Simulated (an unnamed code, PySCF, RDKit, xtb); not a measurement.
# C2H8MgN2: ranking a sample of isomers

Which of a sample of isomers of C2H8MgN2 is the most stable in the gas at 298.15 K, and what are its properties? The sample is small against all isomers, and the most stable one of this formula need not be in it. One structure proposed beforehand is put among the starts (marked given), to see whether the search confirms or beats it.

The funnel: GFN2-xTB relaxations, single points with a density functional, relaxations at PBE0-D4/def2-SVP, harmonic vibrations (at GFN2-xTB), and a last energy at a higher level. All values are calculated.

1 further run of the same task is left out (set aside as unsound or not needed).

## (1) Candidates

Isomers were drawn by moving bonds and hydrogen atoms under normal valences; this is a sample, not all of them. O–O, O–halogen and N–halogen bonds and N–N–N chains are not drawn. That gives 1 candidate.

```
label            SMILES     spin
 c822  C[N](C)[Mg][NH2]  singlet
```

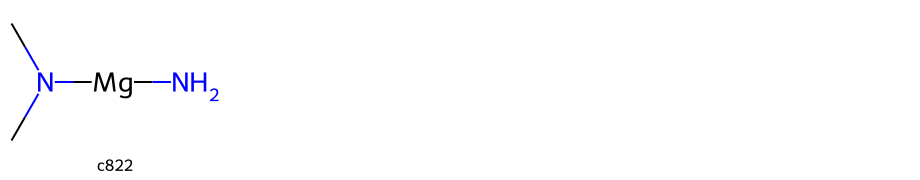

Structural formulas of the candidates.

Candidates are built by distance geometry, with a force field where one applies, in up to four conformers (letters a to d). 6 more come from a given structure, shaken or with two atoms exchanged.

## (2) Search with GFN2-xTB

All 8 starts are relaxed the same way. One of them, c813 (given structure shaken), in full:

start.xyz reads:

```xyz
13
c813
C     -1.385900    -0.929990     0.113059
C      1.079869    -1.542684    -0.106654
Mg    -0.203416     1.464433    -0.499045
N     -0.402702    -1.258036    -0.881482
N      0.260349     2.793687    -0.258661
H     -1.290067    -1.087392     1.130584
H     -0.824327    -2.367565     0.122322
H     -1.910194    -0.753711    -0.346562
H      0.680092    -1.068366     1.148394
H      1.512181    -0.989742    -1.383349
H      0.843524    -2.723346    -0.541171
H     -0.225908     4.289243    -0.582765
H      0.978184     3.367689     0.091091
```

Command:

```console
$ xtb start.xyz --gfn 2 --opt
```

Standard output, cut to the lines that bear on the results:

```text
* xtb version 6.7.1
[...]
          :  # basis functions                  34          :
[...]
          :  # electrons                        28          :
[...]
          :  Hamiltonian                  GFN2-xTB          :
[...]
          :  net charge                          0          :
          :  unpaired electrons                  0          :
[...]
   *** convergence criteria satisfied after 31 iterations ***
[...]
   *** GEOMETRY OPTIMIZATION CONVERGED AFTER 35 ITERATIONS ***
[...]
   *** convergence criteria satisfied after 3 iterations ***
[...]
         ::                     SUMMARY                     ::
         :::::::::::::::::::::::::::::::::::::::::::::::::::::
         :: total energy             -14.699038173121 Eh    ::
         :: gradient norm              0.000805448374 Eh/a0 ::
         :: HOMO-LUMO gap              1.454327968643 eV    ::
         ::.................................................::
         :: SCC energy               -14.863483032768 Eh    ::
         :: -> isotropic ES            0.077161394403 Eh    ::
         :: -> anisotropic ES          0.006980598644 Eh    ::
         :: -> anisotropic XC          0.010668493801 Eh    ::
         :: -> dispersion             -0.006704382412 Eh    ::
         :: repulsion energy           0.164444859647 Eh    ::
         :: add. restraining           0.000000000000 Eh    ::
         :: total charge               0.000000000000 e     ::
         :::::::::::::::::::::::::::::::::::::::::::::::::::::
[...]
        14        2.0000           -0.3186135              -8.6699 (HOMO)
        15                         -0.2651679              -7.2156 (LUMO)
[...]
          | TOTAL ENERGY              -14.699038173121 Eh   |
          | GRADIENT NORM               0.000805448374 Eh/α |
          | HOMO-LUMO GAP               1.454327968643 eV   |
           -------------------------------------------------
[...]
```

## (3) The minima found

8 of the 8 relaxations converged; 3 ended on a minimum already found. 5 distinct structures remain:

```
label    start                 SMILES after     spin  energy (kcal/mol)        note
 c865  altered             C[N](C)[Mg][NH2]  singlet                0.0            
c822b    drawn             C[N](C)[Mg][NH2]  singlet                0.6            
 c367  altered   [CH3][N]1[NH2][Mg]1[CH3] ‡  singlet               24.4            
 c629  altered  [CH3][C]([NH2])[Mg].[NH3] ‡  singlet               43.6  fell apart
 c560  altered  [CH3][C]([NH2])[MgH][NH2] ‡  triplet               76.5
```

‡ marks the bonded skeleton alone, with all bonds drawn single: no Lewis structure was assigned that passes a check against the bond lengths.

GFN2-xTB has no spin polarisation, so it can't rank spin states and is rough for open shells.

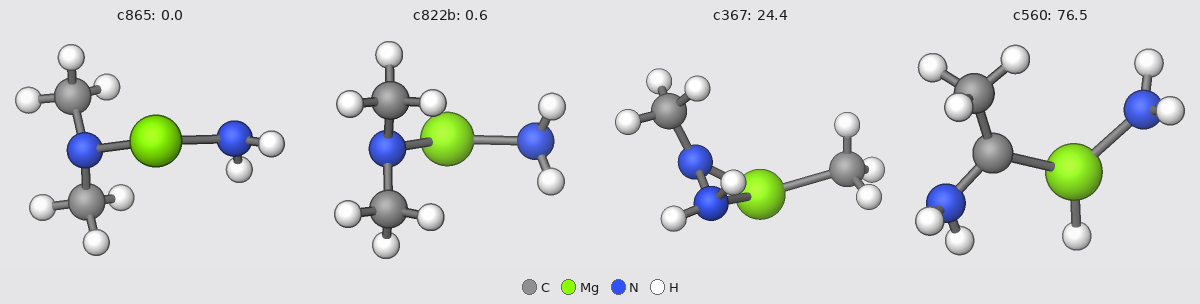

The 4 lowest minima that did not fall apart, with their GFN2-xTB energies in kcal/mol.

## (4) Screening with a density functional

A choice of the minima (the low ones first, few conformers of a pattern, up to a cap) and the lowest that fell apart get a single point at r2SCAN-D4/def2-SVP on the tight-binding geometry, and one at HF/STO-3G for comparison. The lowest singlets are also tried as triplets at the same geometry (label ending in t). The first, c822b:

input.yaml reads:

```yaml
crystal:
  periodic: [false, false, false]
  atoms:
    - {symbol: C, position_ang: [0.914704, 0.546963, -3.124361]}
    - {symbol: C, position_ang: [0.997416, -0.035944, -0.837902]}
    - {symbol: Mg, position_ang: [-1.624299, 0.331374, -1.866906]}
    - {symbol: "N", position_ang: [0.240381, -0.142011, -2.056532]}
    - {symbol: "N", position_ang: [-2.257424, 2.063135, -1.379357]}
    - {symbol: H, position_ang: [1.902912, 0.097135, -3.291841]}
    - {symbol: H, position_ang: [1.078071, 1.622816, -2.916979]}
    - {symbol: H, position_ang: [0.329483, 0.453638, -4.043001]}
    - {symbol: H, position_ang: [0.476268, -0.571808, -0.039687]}
    - {symbol: H, position_ang: [1.160624, 1.010687, -0.513726]}
    - {symbol: H, position_ang: [1.988576, -0.489662, -0.974814]}
    - {symbol: H, position_ang: [-1.953324, 2.357770, -0.455293]}
    - {symbol: H, position_ang: [-1.945498, 2.794628, -2.011859]}
basis:
  gaussian:
    orbitals: def2-SVP
hamiltonian:
  xc: {name: r2SCAN}
  dispersion: d4
scf:
  lower_state_search: "off"
output: {orbitals: {seedname: orbitals}}
```

Command:

```console
$ dft run input.yaml --threads 2 --pin off --max-ram 5220MiB --events-out events.jsonl --progress --plain --runs-dir runs
```

Standard output, cut to the lines that bear on the results:

```text
Warning: RAYON_NUM_THREADS=2 ignored (pool sized by the plan → 2); use --threads N
Functional definition: r2SCAN
  name "r2SCAN"
[...]
1303 factors; their error is unknown
[...]
mean field -10618.69842233 eV, -390.2299694084 hartree, gradient 7.3e-6 eV, S^2 0.000000; 0 other end points of the search recorded, 0 dependent functions left out
reference -10618.69843805 eV, -390.2299699861 hartree; 23, 23 occupied and 91, 91 virtual orbitals, 1303 factors
Total energy: -10618.76057785 eV, -390.2322535817 hartree
Checks for a lower state left out: stability, starts, cluster_reference, orbital_swaps, neighbouring_geometries, increment
```

Run time: 1.4 s. Hardware: 2 threads of Intel Xeon Platinum 8488C (Sapphire Rapids), shared host; peak memory 0.15 GiB.

Relative energies in kcal/mol, each column from its lowest structure that stays in one piece:

```
label                       SMILES     spin  GFN2-xTB  HF/STO-3G  r2SCAN-D4/def2-SVP
 c865             C[N](C)[Mg][NH2]  singlet       0.0        2.1                 0.0
c822b             C[N](C)[Mg][NH2]  singlet       0.6        0.0                 2.1
 c367   [CH3][N]1[NH2][Mg]1[CH3] ‡  singlet      24.4       12.8                18.3
c865t             C[N](C)[Mg][NH2]  triplet         –          –                38.7
 c629  [CH3][C]([NH2])[Mg].[NH3] ‡  singlet      43.6      138.3                51.3
 c560  [CH3][C]([NH2])[MgH][NH2] ‡  triplet      76.5       85.0                61.5
c367t   [CH3][N]1[NH2][Mg]1[CH3] ‡  triplet         –          –                79.1
```

‡ marks the bonded skeleton alone, with all bonds drawn single: no Lewis structure was assigned that passes a check against the bond lengths.

## (5) Relaxing the best candidates

3 candidates are relaxed at PBE0-D4/def2-SVP (chosen among the lowest in one piece). The first, c822b:

input.yaml: that of step 4 with these lines changed.

```diff
@@ -20,3 +20,3 @@
 hamiltonian:
-  xc: {name: r2SCAN}
+  xc: {name: PBE0}
   dispersion: d4
@@ -24,2 +24,3 @@
   lower_state_search: "off"
-output: {orbitals: {seedname: orbitals}}
+relax:
+  f_tol: 0.006
```

Command:

```console
$ dft run input.yaml --threads 2 --pin off --max-ram 5220MiB --events-out events.jsonl --progress --plain --runs-dir runs
```

Standard output, cut to the lines that bear on the results:

```text
Warning: RAYON_NUM_THREADS=2 ignored (pool sized by the plan → 2); use --threads N
[...]
Functional definition: PBE0
  name "PBE0"
[...]
1242 factors; integrals over basis functions are off by at most 3.4e-4 eV
[...]
mean field -10613.53716010 eV, -390.0402965197 hartree, gradient 4.6e-6 eV, S^2 0.000000; 0 other end points of the search recorded, 0 dependent functions left out
[...]
Atom 9 at     2.367869     0.468691    -0.777934 Å, force     0.000074    -0.000199    -0.000109 eV/Å
Atom 10 at     1.556252    -1.098488    -0.984469 Å, force    -0.000086     0.000019     0.000001 eV/Å
Atom 11 at    -3.722783     1.765995    -1.309087 Å, force    -0.000270    -0.000072    -0.000199 eV/Å
Atom 12 at    -2.977025     3.205067    -1.126920 Å, force     0.000167    -0.000070     0.000177 eV/Å
Dipole moment:    -0.152752     0.075908     0.026258 e Å
Checks for a lower state left out: stability, starts, cluster_reference, orbital_swaps, neighbouring_geometries, increment
```

Wall time 69 s (2 threads of Intel Xeon Platinum 8488C (Sapphire Rapids), shared host); peak memory 0.24 GiB.

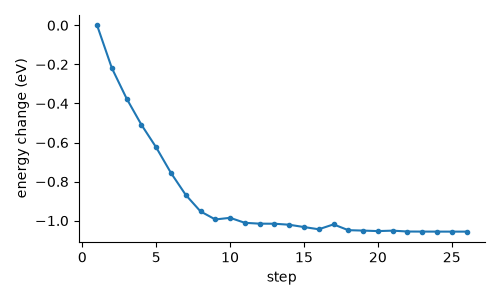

Energy along the run, all evaluated steps.

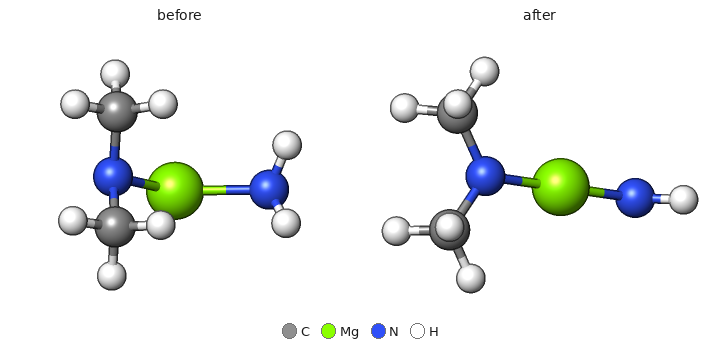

Before and after, at one scale.

After the run. Bond lengths: C1–N4 1.437 Å, C2–N4 1.437 Å, Mg3–N4 1.909 Å, Mg3–N5 1.890 Å, C1–H6 1.113 Å, C1–H7 1.113 Å, C1–H8 1.105 Å, C2–H9 1.105 Å, C2–H10 1.113 Å, C2–H11 1.113 Å, N5–H12 1.016 Å, N5–H13 1.016 Å. Some angles: C1–N4–C2 111.3°, C1–N4–Mg3 124.4°, C2–N4–Mg3 124.4°, N4–Mg3–N5 180.0°, N4–C1–H6 112.8°, N4–C1–H7 112.8°, N4–C1–H8 111.8°, N4–C2–H9 111.8°, N4–C2–H10 112.8°, N4–C2–H11 112.8°.

## (6) Ranking at PBE0-D4/def2-SVP

```
label     spin  r2SCAN-D4/def2-SVP (kcal/mol)  PBE0-D4/def2-SVP, relaxed (kcal/mol)  time                   note
c822b  singlet                            2.1                                   0.0  69 s                       
 c865  singlet                            0.0                                   0.0  34 s  same minimum as c822b
 c367  singlet                           18.3                                  25.7  27 s
```

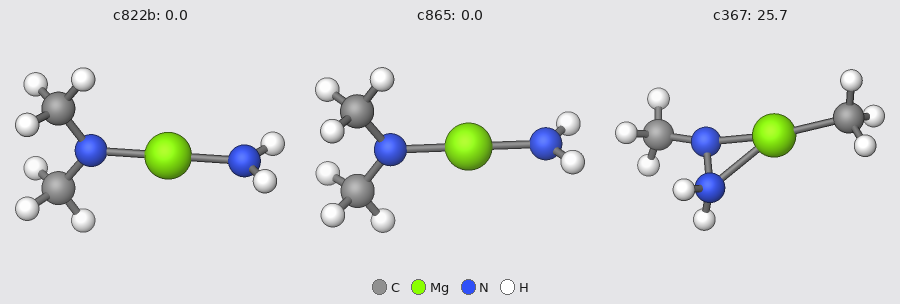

The relaxed structures, with energies at PBE0-D4/def2-SVP in kcal/mol.

## (7) Harmonic analysis of the finalists

The lowest few in one piece go on as finalists. In this search the thermal terms come from GFN2-xTB at its own nearest minimum. The first, c822b:

start.xyz reads:

```xyz
13
c822b
C      1.169113     0.396643    -3.172522
C      1.365569    -0.010868    -0.844194
Mg    -1.140711     1.388354    -1.596019
N      0.549413     0.548911    -1.885469
N     -2.813641     2.219242    -1.309777
H      1.348946    -0.668655    -3.440415
H      2.160576     0.898679    -3.235142
H      0.547964     0.824006    -3.979904
H      0.896348     0.101144     0.149593
H      2.367869     0.468691    -0.777934
H      1.556252    -1.098488    -0.984469
H     -3.722783     1.765995    -1.309087
H     -2.977025     3.205067    -1.126920
```

Command:

```console
$ xtb start.xyz --gfn 2 --ohess tight
```

Standard output, cut to the lines that bear on the results:

```text
[...]
         ::                     SUMMARY                     ::
         :::::::::::::::::::::::::::::::::::::::::::::::::::::
         :: total energy             -14.699081999076 Eh    ::
         :: gradient norm              0.000257237820 Eh/a0 ::
         :: HOMO-LUMO gap              1.456982549323 eV    ::
         ::.................................................::
         :: SCC energy               -14.863775322771 Eh    ::
         :: -> isotropic ES            0.077653340108 Eh    ::
         :: -> anisotropic ES          0.007133359383 Eh    ::
         :: -> anisotropic XC          0.010619063506 Eh    ::
         :: -> dispersion             -0.006706321877 Eh    ::
         :: repulsion energy           0.164693323695 Eh    ::
         :: add. restraining           0.000000000000 Eh    ::
         :: total charge               0.000000000000 e     ::
         :::::::::::::::::::::::::::::::::::::::::::::::::::::
[...]
          | TOTAL ENERGY              -14.699081999066 Eh   |
          | TOTAL ENTHALPY            -14.588697296549 Eh   |
          | TOTAL FREE ENERGY         -14.631360745792 Eh   |
          | GRADIENT NORM               0.000257352649 Eh/α |
[...]
```

## (8) Thermal terms of the finalists

As xtb prints them, at 298.15 K, with its own treatment of low modes:

```
label                      SMILES     spin  lowest mode (cm⁻¹)  zero-point (kcal/mol)  G − E (kcal/mol)
c822b            C[N](C)[Mg][NH2]  singlet                  39                   63.1              42.5
 c367  [CH3][N]1[NH2][Mg]1[CH3] ‡  singlet                 46i                   62.6              42.0
```

‡ marks the bonded skeleton alone, with all bonds drawn single: no Lewis structure was assigned that passes a check against the bond lengths.

c367 keeps an imaginary mode, a small one that points to a nearly free motion; the harmonic terms are rough for it.

## (9) Last filter: a higher level

Single points at CCSD(T)/def2-SVP + MP2/def2-TZVPP - MP2/def2-SVP on the refined geometries decide the order.

c822b, CCSD(T)/def2-SVP:

input.yaml reads:

```yaml
crystal:
  periodic: [false, false, false]
  atoms:
    - {symbol: C, position_ang: [1.169113, 0.396643, -3.172522]}
    - {symbol: C, position_ang: [1.365569, -0.010868, -0.844194]}
    - {symbol: Mg, position_ang: [-1.140711, 1.388354, -1.596019]}
    - {symbol: "N", position_ang: [0.549413, 0.548911, -1.885469]}
    - {symbol: "N", position_ang: [-2.813641, 2.219242, -1.309777]}
    - {symbol: H, position_ang: [1.348946, -0.668655, -3.440415]}
    - {symbol: H, position_ang: [2.160576, 0.898679, -3.235142]}
    - {symbol: H, position_ang: [0.547964, 0.824006, -3.979904]}
    - {symbol: H, position_ang: [0.896348, 0.101144, 0.149593]}
    - {symbol: H, position_ang: [2.367869, 0.468691, -0.777934]}
    - {symbol: H, position_ang: [1.556252, -1.098488, -0.984469]}
    - {symbol: H, position_ang: [-3.722783, 1.765995, -1.309087]}
    - {symbol: H, position_ang: [-2.977025, 3.205067, -1.126920]}
basis:
  gaussian:
    orbitals: def2-SVP
correlation:
  method: ccsd_t
  frozen_orbitals: {"N": 1, C: 1, H: 0, Mg: 1}
```

Command:

```console
$ dft run input.yaml --threads 2 --pin off --max-ram 5220MiB --events-out events.jsonl --progress --plain --runs-dir runs
```

Standard output, cut to the lines that bear on the results:

```text
Warning: RAYON_NUM_THREADS=2 ignored (pool sized by the plan → 2); use --threads N
Functional definition: HF
  name "HF"
[...]
1146 factors; integrals over basis functions are off by at most 1.2e-3 eV
[...]
mean field -10577.05504571 eV, -388.6996035445 hartree, gradient 2.6e-6 eV, S^2 0.000000; 0 other end points of the search recorded, 0 dependent functions left out
5 core orbitals not correlated: weight in the atoms' cores, before any rotation towards them, 1.000 or more for the frozen orbitals, at most 0.000 for the correlated occupied ones
reference -10577.05504571 eV, -388.6996035445 hartree; 18, 18 occupied and 91, 91 virtual orbitals, 1146 factors
second order -18.42707907 eV of doubles, -0.00000000 eV of singles
cycle   1  -19.16008980 eV  change   -7.3e-1 eV  update   9.9e-2
[...]
cycle   9  -19.77176806 eV  change   -1.8e-5 eV  update   3.8e-5
perturbative correction -0.55614647 eV, -0.0204380059 hartree
Total energy: -10597.38296025 eV, -389.4466406249 hartree
```

It took 12 s on 2 threads of Intel Xeon Platinum 8488C (Sapphire Rapids), shared host; peak memory 0.7 GiB.

## (10) c822b at MP2/def2-TZVPP

input.yaml reads:

```yaml
crystal:
  periodic: [false, false, false]
  atoms:
    - symbol: C
      position_ang: [1.169113, 0.396643, -3.172522]
    - symbol: C
      position_ang: [1.365569, -0.010868, -0.844194]
    - symbol: Mg
      position_ang: [-1.140711, 1.388354, -1.596019]
    - symbol: N
      position_ang: [0.549413, 0.548911, -1.885469]
    - symbol: "N"
      position_ang: [-2.813641, 2.219242, -1.309777]
    - symbol: H
      position_ang: [1.348946, -0.668655, -3.440415]
    - symbol: H
      position_ang: [2.160576, 0.898679, -3.235142]
    - symbol: H
      position_ang: [0.547964, 0.824006, -3.979904]
    - symbol: H
      position_ang: [0.896348, 0.101144, 0.149593]
    - symbol: H
      position_ang: [2.367869, 0.468691, -0.777934]
    - symbol: H
      position_ang: [1.556252, -1.098488, -0.984469]
    - symbol: H
      position_ang: [-3.722783, 1.765995, -1.309087]
    - symbol: H
      position_ang: [-2.977025, 3.205067, -1.126920]
basis:
  gaussian:
    orbitals: def2-TZVPP
correlation:
  method: mp2
  frozen_orbitals: {"N": 1, C: 1, H: 0, Mg: 1}
```

Command:

```console
$ dft run input.yaml --threads 2 --pin off --max-ram 5220MiB --events-out events.jsonl --progress --plain --runs-dir runs
```

Standard output, cut to the lines that bear on the results:

```text
Warning: RAYON_NUM_THREADS=2 ignored (pool sized by the plan → 2); use --threads N
[... 2 set-up lines as earlier in the session ...]
[...]
1661 factors; integrals over basis functions are off by at most 1.2e-3 eV
[...]
mean field -10584.83884881 eV, -388.9856530322 hartree, gradient 1.5e-6 eV, S^2 0.000000; 0 other end points of the search recorded, 0 dependent functions left out
5 core orbitals not correlated: weight in the atoms' cores, before any rotation towards them, 1.000 or more for the frozen orbitals, at most 0.000 for the correlated occupied ones
reference -10584.83884881 eV, -388.9856530322 hartree; 18, 18 occupied and 245, 245 virtual orbitals, 1661 factors
second order -27.02362439 eV of doubles, -0.00000000 eV of singles
Total energy: -10611.86247320 eV, -389.9787529114 hartree
```

Run time: 5.1 s. Hardware: 2 threads of Intel Xeon Platinum 8488C (Sapphire Rapids), shared host; peak memory 0.65 GiB.

## (11) c367 at CCSD(T)/def2-SVP

input.yaml reads:

```yaml
basis:
  gaussian: {orbitals: def2-SVP}
crystal:
  periodic: [false, false, false]
  atoms:
    - symbol: C
      position_ang: [-1.669217, -1.679754, -0.137905]
    - symbol: C
      position_ang: [1.274676, 2.791667, -0.107966]
    - symbol: Mg
      position_ang: [0.412344, 0.887968, -0.031486]
    - symbol: N
      position_ang: [-0.629950, -0.715777, -0.039150]
    - symbol: N
      position_ang: [0.641759, -1.263810, 0.324044]
    - symbol: H
      position_ang: [-1.862929, -2.219243, 0.818203]
    - symbol: H
      position_ang: [-1.473468, -2.462904, -0.906769]
    - symbol: H
      position_ang: [-2.607647, -1.177360, -0.420618]
    - symbol: H
      position_ang: [0.622837, -1.738990, 1.236000]
    - symbol: H
      position_ang: [2.334841, 2.778794, 0.197999]
    - symbol: H
      position_ang: [0.979997, -1.962500, -0.350652]
    - symbol: H
      position_ang: [0.757662, 3.505198, 0.556910]
    - symbol: H
      position_ang: [1.239494, 3.222011, -1.123811]
total_charge: 0
correlation: {method: ccsd_t, frozen_orbitals: {"N": 1, C: 1, H: 0, Mg: 1}}
```

Command:

```console
$ dft run input.yaml --threads 2 --pin off --max-ram 5220MiB --events-out events.jsonl --progress --plain --runs-dir runs
```

Standard output, cut to the lines that bear on the results:

```text
Warning: RAYON_NUM_THREADS=2 ignored (pool sized by the plan → 2); use --threads N
[... 2 set-up lines as earlier in the session ...]
[...]
1145 factors; integrals over basis functions are off by at most 1.3e-3 eV
[...]
mean field -10575.74344973 eV, -388.6514032813 hartree, gradient 1.4e-6 eV, S^2 0.000000; 0 other end points of the search recorded, 0 dependent functions left out
5 core orbitals not correlated: weight in the atoms' cores, before any rotation towards them, 1.000 or more for the frozen orbitals, at most 0.000 for the correlated occupied ones
reference -10575.74344973 eV, -388.6514032813 hartree; 18, 18 occupied and 91, 91 virtual orbitals, 1145 factors
second order -18.46193974 eV of doubles, -0.00000000 eV of singles
cycle   1  -19.25733389 eV  change   -8.0e-1 eV  update   9.5e-2
[...]
cycle   9  -19.86656875 eV  change   -1.7e-5 eV  update   3.4e-5
perturbative correction -0.57535993 eV, -0.0211440873 hartree
Total energy: -10596.18537841 eV, -389.4026303041 hartree
```

It took 12 s on 2 threads of Intel Xeon Platinum 8488C (Sapphire Rapids), shared host; peak memory 0.69 GiB.

(Continued in part 2 of 2.)
